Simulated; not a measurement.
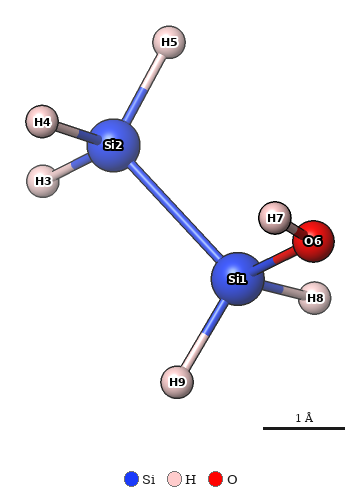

*The structure as given in the input (ball-and-stick view, seen at a tilt; atoms are numbered from 1 in the order of the input).*

Bond lengths as drawn: H–O 0.97 Å, H–Si 1.50 to 1.51 Å, O–Si 1.67 Å and Si–Si 2.34 Å.

**Molecular dynamics, with input and output: Si$_{2}$H$_{6}$O (part 1 of 3)**

- system: Si$_{2}$H$_{6}$O
- method: RKS LDA/def2-SVP

It belongs to a series of runs on one base structure; here: dynamics from the start. Figures and captions count atoms from 1; the log counts them from 0 in places.

## What the program printed
```
Engine: dft, x86_64-unknown-linux-gnu
Functional definition: SPW92
  exchange = slater_x
  correlation = pw_c
883 factors; their error is unknown
mean field evaluation 1: about -17809.2954 eV, gradient 5.3e1 eV
mean field evaluation 2: about -17778.3697 eV, gradient 1.3e2 eV
mean field evaluation 4: about -17814.4812 eV, gradient 4.8e0 eV
mean field evaluation 8: about -17814.5648 eV, gradient 5.0e-2 eV
mean field evaluation 16: about -17814.4961 eV, gradient 8.1e-5 eV
mean field -17814.49606920 eV, -654.6706554441 hartree, gradient 8.1e-5 eV, S^2 0.000000; 0 other end points of the search recorded, 0 dependent functions left out
the calculation of the forces begins
reference -17814.49610227 eV, -654.6706566593 hartree; 21, 21 occupied and 59, 59 virtual orbitals, 883 factors
md step     0: t =     0.00 fs  T =   500.0 K  F+E_penalty+E_count = -17814.49606920 eV  E_kin = 0.452410 eV  conserved = -17814.04365921 eV  (24 SCF iters)
these checks for a lower state are left out or cut short: starts, cluster_reference, orbital_swaps, neighbouring_geometries, increment
883 factors; their error is unknown
mean field -17814.49100576 eV, -654.6704693660 hartree, gradient 1.3e-5 eV, S^2 0.000000; 0 other end points of the search recorded, 0 dependent functions left out
the calculation of the forces begins
reference -17814.49103886 eV, -654.6704705822 hartree; 21, 21 occupied and 59, 59 virtual orbitals, 883 factors
md step     1: t =     0.50 fs  T =   494.5 K  F+E_penalty+E_count = -17814.49100576 eV  E_kin = 0.447405 eV  conserved = -17814.04360104 eV  (27 SCF iters)
[... from here on the SCF iterations and repeated set-up lines of each step are left out, up to the last step ...]
md step     2: t =     1.00 fs  T =   478.7 K  F+E_penalty+E_count = -17814.47654892 eV  E_kin = 0.433098 eV  conserved = -17814.04345063 eV  (27 SCF iters)
md step     3: t =     1.50 fs  T =   455.1 K  F+E_penalty+E_count = -17814.45504608 eV  E_kin = 0.411794 eV  conserved = -17814.04325209 eV  (27 SCF iters)
md step     4: t =     2.00 fs  T =   427.2 K  F+E_penalty+E_count = -17814.42960873 eV  E_kin = 0.386552 eV  conserved = -17814.04305675 eV  (27 SCF iters)
md step     5: t =     2.50 fs  T =   398.3 K  F+E_penalty+E_count = -17814.40330120 eV  E_kin = 0.360391 eV  conserved = -17814.04290981 eV  (27 SCF iters)
md step     6: t =     3.00 fs  T =   370.9 K  F+E_penalty+E_count = -17814.37843005 eV  E_kin = 0.335591 eV  conserved = -17814.04283898 eV  (27 SCF iters)
md step     7: t =     3.50 fs  T =   346.2 K  F+E_penalty+E_count = -17814.35610868 eV  E_kin = 0.313260 eV  conserved = -17814.04284819 eV  (27 SCF iters)
md step     8: t =     4.00 fs  T =   324.1 K  F+E_penalty+E_count = -17814.33620631 eV  E_kin = 0.293291 eV  conserved = -17814.04291506 eV  (27 SCF iters)
md step     9: t =     4.50 fs  T =   303.6 K  F+E_penalty+E_count = -17814.31770526 eV  E_kin = 0.274707 eV  conserved = -17814.04299786 eV  (27 SCF iters)
md step    10: t =     5.00 fs  T =   283.3 K  F+E_penalty+E_count = -17814.29934595 eV  E_kin = 0.256293 eV  conserved = -17814.04305314 eV  (27 SCF iters)
md step    11: t =     5.50 fs  T =   262.2 K  F+E_penalty+E_count = -17814.28028521 eV  E_kin = 0.237227 eV  conserved = -17814.04305774 eV  (27 SCF iters)
md step    12: t =     6.00 fs  T =   240.3 K  F+E_penalty+E_count = -17814.26043711 eV  E_kin = 0.217414 eV  conserved = -17814.04302273 eV  (27 SCF iters)
md step    13: t =     6.50 fs  T =   218.1 K  F+E_penalty+E_count = -17814.24030594 eV  E_kin = 0.197323 eV  conserved = -17814.04298266 eV  (27 SCF iters)
md step    14: t =     7.00 fs  T =   196.2 K  F+E_penalty+E_count = -17814.22045790 eV  E_kin = 0.177488 eV  conserved = -17814.04297027 eV  (27 SCF iters)
md step    15: t =     7.50 fs  T =   174.7 K  F+E_penalty+E_count = -17814.20104375 eV  E_kin = 0.158055 eV  conserved = -17814.04298840 eV  (27 SCF iters)
md step    16: t =     8.00 fs  T =   153.4 K  F+E_penalty+E_count = -17814.18176780 eV  E_kin = 0.138761 eV  conserved = -17814.04300672 eV  (27 SCF iters)
md step    17: t =     8.50 fs  T =   131.9 K  F+E_penalty+E_count = -17814.16233496 eV  E_kin = 0.119349 eV  conserved = -17814.04298640 eV  (25 SCF iters)
md step    18: t =     9.00 fs  T =   110.7 K  F+E_penalty+E_count = -17814.14303363 eV  E_kin = 0.100124 eV  conserved = -17814.04290973 eV  (26 SCF iters)
md step    19: t =     9.50 fs  T =    90.9 K  F+E_penalty+E_count = -17814.12503669 eV  E_kin = 0.082251 eV  conserved = -17814.04278560 eV  (27 SCF iters)
md step    20: t =    10.00 fs  T =    74.7 K  F+E_penalty+E_count = -17814.11025853 eV  E_kin = 0.067611 eV  conserved = -17814.04264730 eV  (27 SCF iters)
md step    21: t =    10.50 fs  T =    64.4 K  F+E_penalty+E_count = -17814.10084799 eV  E_kin = 0.058313 eV  conserved = -17814.04253500 eV  (27 SCF iters)
md step    22: t =    11.00 fs  T =    62.0 K  F+E_penalty+E_count = -17814.09856249 eV  E_kin = 0.056082 eV  conserved = -17814.04248094 eV  (27 SCF iters)
md step    23: t =    11.50 fs  T =    68.2 K  F+E_penalty+E_count = -17814.10424886 eV  E_kin = 0.061747 eV  conserved = -17814.04250227 eV  (21 SCF iters)
md step    24: t =    12.00 fs  T =    82.9 K  F+E_penalty+E_count = -17814.11756977 eV  E_kin = 0.074974 eV  conserved = -17814.04259625 eV  (27 SCF iters)
md step    25: t =    12.50 fs  T =   104.2 K  F+E_penalty+E_count = -17814.13704338 eV  E_kin = 0.094302 eV  conserved = -17814.04274171 eV  (27 SCF iters)
md step    26: t =    13.00 fs  T =   129.8 K  F+E_penalty+E_count = -17814.16038787 eV  E_kin = 0.117485 eV  conserved = -17814.04290247 eV  (27 SCF iters)
md step    27: t =    13.50 fs  T =   157.0 K  F+E_penalty+E_count = -17814.18509746 eV  E_kin = 0.142060 eV  conserved = -17814.04303739 eV  (27 SCF iters)
md step    28: t =    14.00 fs  T =   183.4 K  F+E_penalty+E_count = -17814.20908393 eV  E_kin = 0.165968 eV  conserved = -17814.04311628 eV  (27 SCF iters)
md step    29: t =    14.50 fs  T =   207.8 K  F+E_penalty+E_count = -17814.23113787 eV  E_kin = 0.188003 eV  conserved = -17814.04313444 eV  (27 SCF iters)
md step    30: t =    15.00 fs  T =   229.7 K  F+E_penalty+E_count = -17814.25098561 eV  E_kin = 0.207867 eV  conserved = -17814.04311859 eV  (27 SCF iters)
md step    31: t =    15.50 fs  T =   249.5 K  F+E_penalty+E_count = -17814.26888795 eV  E_kin = 0.225780 eV  conserved = -17814.04310810 eV  (27 SCF iters)
md step    32: t =    16.00 fs  T =   267.4 K  F+E_penalty+E_count = -17814.28503790 eV  E_kin = 0.241912 eV  conserved = -17814.04312614 eV  (26 SCF iters)
md step    33: t =    16.50 fs  T =   283.0 K  F+E_penalty+E_count = -17814.29918970 eV  E_kin = 0.256024 eV  conserved = -17814.04316553 eV  (27 SCF iters)
md step    34: t =    17.00 fs  T =   295.7 K  F+E_penalty+E_count = -17814.31078474 eV  E_kin = 0.267594 eV  conserved = -17814.04319080 eV  (27 SCF iters)
md step    35: t =    17.50 fs  T =   305.4 K  F+E_penalty+E_count = -17814.31947533 eV  E_kin = 0.276306 eV  conserved = -17814.04316979 eV  (27 SCF iters)
md step    36: t =    18.00 fs  T =   312.2 K  F+E_penalty+E_count = -17814.32561209 eV  E_kin = 0.282514 eV  conserved = -17814.04309783 eV  (25 SCF iters)
md step    37: t =    18.50 fs  T =   317.5 K  F+E_penalty+E_count = -17814.33032471 eV  E_kin = 0.287323 eV  conserved = -17814.04300150 eV  (27 SCF iters)
md step    38: t =    19.00 fs  T =   322.9 K  F+E_penalty+E_count = -17814.33512802 eV  E_kin = 0.292205 eV  conserved = -17814.04292310 eV  (27 SCF iters)
md step    39: t =    19.50 fs  T =   329.8 K  F+E_penalty+E_count = -17814.34127513 eV  E_kin = 0.298375 eV  conserved = -17814.04289981 eV  (27 SCF iters)
md step    40: t =    20.00 fs  T =   338.4 K  F+E_penalty+E_count = -17814.34917348 eV  E_kin = 0.306224 eV  conserved = -17814.04294905 eV  (27 SCF iters)
md step    41: t =    20.50 fs  T =   348.2 K  F+E_penalty+E_count = -17814.35809837 eV  E_kin = 0.315035 eV  conserved = -17814.04306365 eV  (27 SCF iters)
md step    42: t =    21.00 fs  T =   357.1 K  F+E_penalty+E_count = -17814.36629063 eV  E_kin = 0.323075 eV  conserved = -17814.04321574 eV  (27 SCF iters)
md step    43: t =    21.50 fs  T =   362.5 K  F+E_penalty+E_count = -17814.37139479 eV  E_kin = 0.328033 eV  conserved = -17814.04336202 eV  (27 SCF iters)
md step    44: t =    22.00 fs  T =   362.1 K  F+E_penalty+E_count = -17814.37112768 eV  E_kin = 0.327670 eV  conserved = -17814.04345738 eV  (27 SCF iters)
md step    45: t =    22.50 fs  T =   354.2 K  F+E_penalty+E_count = -17814.36399651 eV  E_kin = 0.320530 eV  conserved = -17814.04346612 eV  (27 SCF iters)
md step    46: t =    23.00 fs  T =   338.7 K  F+E_penalty+E_count = -17814.34985737 eV  E_kin = 0.306480 eV  conserved = -17814.04337773 eV  (27 SCF iters)
md step    47: t =    23.50 fs  T =   317.0 K  F+E_penalty+E_count = -17814.33007313 eV  E_kin = 0.286856 eV  conserved = -17814.04321713 eV  (27 SCF iters)
md step    48: t =    24.00 fs  T =   291.9 K  F+E_penalty+E_count = -17814.30711977 eV  E_kin = 0.264081 eV  conserved = -17814.04303863 eV  (27 SCF iters)
md step    49: t =    24.50 fs  T =   266.2 K  F+E_penalty+E_count = -17814.28374064 eV  E_kin = 0.240836 eV  conserved = -17814.04290454 eV  (27 SCF iters)
md step    50: t =    25.00 fs  T =   242.2 K  F+E_penalty+E_count = -17814.26202820 eV  E_kin = 0.219184 eV  conserved = -17814.04284450 eV  (27 SCF iters)
md step    51: t =    25.50 fs  T =   221.2 K  F+E_penalty+E_count = -17814.24295303 eV  E_kin = 0.200107 eV  conserved = -17814.04284642 eV  (26 SCF iters)
md step    52: t =    26.00 fs  T =   203.0 K  F+E_penalty+E_count = -17814.22654399 eV  E_kin = 0.183676 eV  conserved = -17814.04286799 eV  (26 SCF iters)
md step    53: t =    26.50 fs  T =   187.5 K  F+E_penalty+E_count = -17814.21251169 eV  E_kin = 0.169641 eV  conserved = -17814.04287069 eV  (27 SCF iters)
md step    54: t =    27.00 fs  T =   174.6 K  F+E_penalty+E_count = -17814.20083298 eV  E_kin = 0.157991 eV  conserved = -17814.04284243 eV  (27 SCF iters)
md step    55: t =    27.50 fs  T =   164.8 K  F+E_penalty+E_count = -17814.19194596 eV  E_kin = 0.149147 eV  conserved = -17814.04279913 eV  (25 SCF iters)
md step    56: t =    28.00 fs  T =   158.9 K  F+E_penalty+E_count = -17814.18651828 eV  E_kin = 0.143748 eV  conserved = -17814.04277063 eV  (27 SCF iters)
md step    57: t =    28.50 fs  T =   157.2 K  F+E_penalty+E_count = -17814.18499140 eV  E_kin = 0.142208 eV  conserved = -17814.04278345 eV  (27 SCF iters)
md step    58: t =    29.00 fs  T =   159.5 K  F+E_penalty+E_count = -17814.18716143 eV  E_kin = 0.144311 eV  conserved = -17814.04285022 eV  (27 SCF iters)
md step    59: t =    29.50 fs  T =   164.7 K  F+E_penalty+E_count = -17814.19198162 eV  E_kin = 0.149018 eV  conserved = -17814.04296356 eV  (27 SCF iters)
md step    60: t =    30.00 fs  T =   170.8 K  F+E_penalty+E_count = -17814.19767876 eV  E_kin = 0.154581 eV  conserved = -17814.04309801 eV  (27 SCF iters)
md step    61: t =    30.50 fs  T =   175.7 K  F+E_penalty+E_count = -17814.20217499 eV  E_kin = 0.158963 eV  conserved = -17814.04321152 eV  (27 SCF iters)
md step    62: t =    31.00 fs  T =   177.4 K  F+E_penalty+E_count = -17814.20374451 eV  E_kin = 0.160485 eV  conserved = -17814.04325973 eV  (27 SCF iters)
md step    63: t =    31.50 fs  T =   175.2 K  F+E_penalty+E_count = -17814.20171167 eV  E_kin = 0.158501 eV  conserved = -17814.04321023 eV  (27 SCF iters)
md step    64: t =    32.00 fs  T =   170.0 K  F+E_penalty+E_count = -17814.19692593 eV  E_kin = 0.153860 eV  conserved = -17814.04306598 eV  (27 SCF iters)
md step    65: t =    32.50 fs  T =   164.5 K  F+E_penalty+E_count = -17814.19170117 eV  E_kin = 0.148830 eV  conserved = -17814.04287114 eV  (27 SCF iters)
md step    66: t =    33.00 fs  T =   161.8 K  F+E_penalty+E_count = -17814.18910471 eV  E_kin = 0.146405 eV  conserved = -17814.04270019 eV  (27 SCF iters)
md step    67: t =    33.50 fs  T =   164.9 K  F+E_penalty+E_count = -17814.19181390 eV  E_kin = 0.149194 eV  conserved = -17814.04261986 eV  (27 SCF iters)
md step    68: t =    34.00 fs  T =   175.1 K  F+E_penalty+E_count = -17814.20110044 eV  E_kin = 0.158447 eV  conserved = -17814.04265313 eV  (27 SCF iters)
md step    69: t =    34.50 fs  T =   192.0 K  F+E_penalty+E_count = -17814.21647445 eV  E_kin = 0.173702 eV  conserved = -17814.04277215 eV  (27 SCF iters)
md step    70: t =    35.00 fs  T =   213.5 K  F+E_penalty+E_count = -17814.23610020 eV  E_kin = 0.193178 eV  conserved = -17814.04292235 eV  (26 SCF iters)
md step    71: t =    35.50 fs  T =   237.1 K  F+E_penalty+E_count = -17814.25762616 eV  E_kin = 0.214570 eV  conserved = -17814.04305587 eV  (27 SCF iters)
md step    72: t =    36.00 fs  T =   260.6 K  F+E_penalty+E_count = -17814.27892963 eV  E_kin = 0.235779 eV  conserved = -17814.04315061 eV  (27 SCF iters)
md step    73: t =    36.50 fs  T =   282.1 K  F+E_penalty+E_count = -17814.29848231 eV  E_kin = 0.255275 eV  conserved = -17814.04320763 eV  (27 SCF iters)
md step    74: t =    37.00 fs  T =   300.7 K  F+E_penalty+E_count = -17814.31534382 eV  E_kin = 0.272102 eV  conserved = -17814.04324189 eV  (26 SCF iters)
md step    75: t =    37.50 fs  T =   315.7 K  F+E_penalty+E_count = -17814.32893920 eV  E_kin = 0.285671 eV  conserved = -17814.04326783 eV  (27 SCF iters)
md step    76: t =    38.00 fs  T =   326.6 K  F+E_penalty+E_count = -17814.33881261 eV  E_kin = 0.295517 eV  conserved = -17814.04329592 eV  (27 SCF iters)
md step    77: t =    38.50 fs  T =   332.8 K  F+E_penalty+E_count = -17814.34447533 eV  E_kin = 0.301150 eV  conserved = -17814.04332508 eV  (27 SCF iters)
md step    78: t =    39.00 fs  T =   333.9 K  F+E_penalty+E_count = -17814.34543807 eV  E_kin = 0.302098 eV  conserved = -17814.04334030 eV  (27 SCF iters)
md step    79: t =    39.50 fs  T =   329.5 K  F+E_penalty+E_count = -17814.34144983 eV  E_kin = 0.298132 eV  conserved = -17814.04331823 eV  (27 SCF iters)
md step    80: t =    40.00 fs  T =   320.1 K  F+E_penalty+E_count = -17814.33287131 eV  E_kin = 0.289633 eV  conserved = -17814.04323800 eV  (27 SCF iters)
md step    81: t =    40.50 fs  T =   307.1 K  F+E_penalty+E_count = -17814.32100026 eV  E_kin = 0.277904 eV  conserved = -17814.04309605 eV  (26 SCF iters)
md step    82: t =    41.00 fs  T =   293.1 K  F+E_penalty+E_count = -17814.30809038 eV  E_kin = 0.265168 eV  conserved = -17814.04292230 eV  (27 SCF iters)
md step    83: t =    41.50 fs  T =   280.8 K  F+E_penalty+E_count = -17814.29686342 eV  E_kin = 0.254089 eV  conserved = -17814.04277478 eV  (27 SCF iters)
md step    84: t =    42.00 fs  T =   272.9 K  F+E_penalty+E_count = -17814.28960937 eV  E_kin = 0.246899 eV  conserved = -17814.04271026 eV  (27 SCF iters)
md step    85: t =    42.50 fs  T =   270.3 K  F+E_penalty+E_count = -17814.28731743 eV  E_kin = 0.244567 eV  conserved = -17814.04275036 eV  (27 SCF iters)
md step    86: t =    43.00 fs  T =   272.4 K  F+E_penalty+E_count = -17814.28935958 eV  E_kin = 0.246494 eV  conserved = -17814.04286590 eV  (27 SCF iters)
md step    87: t =    43.50 fs  T =   277.3 K  F+E_penalty+E_count = -17814.29392794 eV  E_kin = 0.250929 eV  conserved = -17814.04299924 eV  (27 SCF iters)
md step    88: t =    44.00 fs  T =   282.7 K  F+E_penalty+E_count = -17814.29891153 eV  E_kin = 0.255811 eV  conserved = -17814.04310083 eV  (27 SCF iters)
md step    89: t =    44.50 fs  T =   286.8 K  F+E_penalty+E_count = -17814.30267271 eV  E_kin = 0.259522 eV  conserved = -17814.04315070 eV  (27 SCF iters)
md step    90: t =    45.00 fs  T =   288.7 K  F+E_penalty+E_count = -17814.30437488 eV  E_kin = 0.261216 eV  conserved = -17814.04315887 eV  (27 SCF iters)
md step    91: t =    45.50 fs  T =   288.1 K  F+E_penalty+E_count = -17814.30385619 eV  E_kin = 0.260708 eV  conserved = -17814.04314800 eV  (27 SCF iters)
md step    92: t =    46.00 fs  T =   285.3 K  F+E_penalty+E_count = -17814.30128236 eV  E_kin = 0.258145 eV  conserved = -17814.04313780 eV  (27 SCF iters)
md step    93: t =    46.50 fs  T =   280.4 K  F+E_penalty+E_count = -17814.29682751 eV  E_kin = 0.253690 eV  conserved = -17814.04313758 eV  (27 SCF iters)
md step    94: t =    47.00 fs  T =   273.4 K  F+E_penalty+E_count = -17814.29052724 eV  E_kin = 0.247386 eV  conserved = -17814.04314092 eV  (24 SCF iters)
md step    95: t =    47.50 fs  T =   264.4 K  F+E_penalty+E_count = -17814.28235679 eV  E_kin = 0.239225 eV  conserved = -17814.04313211 eV  (27 SCF iters)
md step    96: t =    48.00 fs  T =   253.5 K  F+E_penalty+E_count = -17814.27248094 eV  E_kin = 0.229391 eV  conserved = -17814.04309019 eV  (27 SCF iters)
md step    97: t =    48.50 fs  T =   241.6 K  F+E_penalty+E_count = -17814.26158051 eV  E_kin = 0.218581 eV  conserved = -17814.04299960 eV  (27 SCF iters)
md step    98: t =    49.00 fs  T =   230.1 K  F+E_penalty+E_count = -17814.25108910 eV  E_kin = 0.208226 eV  conserved = -17814.04286309 eV  (27 SCF iters)
md step    99: t =    49.50 fs  T =   221.5 K  F+E_penalty+E_count = -17814.24313831 eV  E_kin = 0.200426 eV  conserved = -17814.04271193 eV  (27 SCF iters)
md step   100: t =    50.00 fs  T =   218.2 K  F+E_penalty+E_count = -17814.24006418 eV  E_kin = 0.197462 eV  conserved = -17814.04260217 eV  (26 SCF iters)
md step   101: t =    50.50 fs  T =   222.1 K  F+E_penalty+E_count = -17814.24354178 eV  E_kin = 0.200950 eV  conserved = -17814.04259142 eV  (27 SCF iters)
md step   102: t =    51.00 fs  T =   233.2 K  F+E_penalty+E_count = -17814.25371482 eV  E_kin = 0.211011 eV  conserved = -17814.04270333 eV  (27 SCF iters)
md step   103: t =    51.50 fs  T =   249.7 K  F+E_penalty+E_count = -17814.26884296 eV  E_kin = 0.225936 eV  conserved = -17814.04290732 eV  (27 SCF iters)
md step   104: t =    52.00 fs  T =   268.2 K  F+E_penalty+E_count = -17814.28576461 eV  E_kin = 0.242633 eV  conserved = -17814.04313164 eV  (27 SCF iters)
md step   105: t =    52.50 fs  T =   284.8 K  F+E_penalty+E_count = -17814.30098157 eV  E_kin = 0.257679 eV  conserved = -17814.04330221 eV  (27 SCF iters)
md step   106: t =    53.00 fs  T =   296.7 K  F+E_penalty+E_count = -17814.31180041 eV  E_kin = 0.268425 eV  conserved = -17814.04337570 eV  (27 SCF iters)
md step   107: t =    53.50 fs  T =   302.4 K  F+E_penalty+E_count = -17814.31701367 eV  E_kin = 0.273661 eV  conserved = -17814.04335221 eV  (27 SCF iters)
md step   108: t =    54.00 fs  T =   302.5 K  F+E_penalty+E_count = -17814.31693094 eV  E_kin = 0.273669 eV  conserved = -17814.04326156 eV  (27 SCF iters)
md step   109: t =    54.50 fs  T =   298.2 K  F+E_penalty+E_count = -17814.31292106 eV  E_kin = 0.269775 eV  conserved = -17814.04314636 eV  (27 SCF iters)
md step   110: t =    55.00 fs  T =   291.4 K  F+E_penalty+E_count = -17814.30674887 eV  E_kin = 0.263705 eV  conserved = -17814.04304407 eV  (27 SCF iters)
md step   111: t =    55.50 fs  T =   284.0 K  F+E_penalty+E_count = -17814.29997749 eV  E_kin = 0.256998 eV  conserved = -17814.04297979 eV  (27 SCF iters)
md step   112: t =    56.00 fs  T =   277.0 K  F+E_penalty+E_count = -17814.29358875 eV  E_kin = 0.250630 eV  conserved = -17814.04295846 eV  (25 SCF iters)
md step   113: t =    56.50 fs  T =   270.7 K  F+E_penalty+E_count = -17814.28790172 eV  E_kin = 0.244934 eV  conserved = -17814.04296749 eV  (27 SCF iters)
```

The LDA/def2-SVP dynamics run behind this (9 atoms in its input) took 3.3 min of wall time on 2 threads of Intel Xeon Platinum 8259CL (Skylake/Cascade Lake), with a peak memory of 0.16 GiB. The command was `dft run input.yaml --threads 2 --pin off --max-ram 3072MiB --backend cpu --events-out ev --progress --plain --runs-dir out`. The host was shared, and the program was a development build.
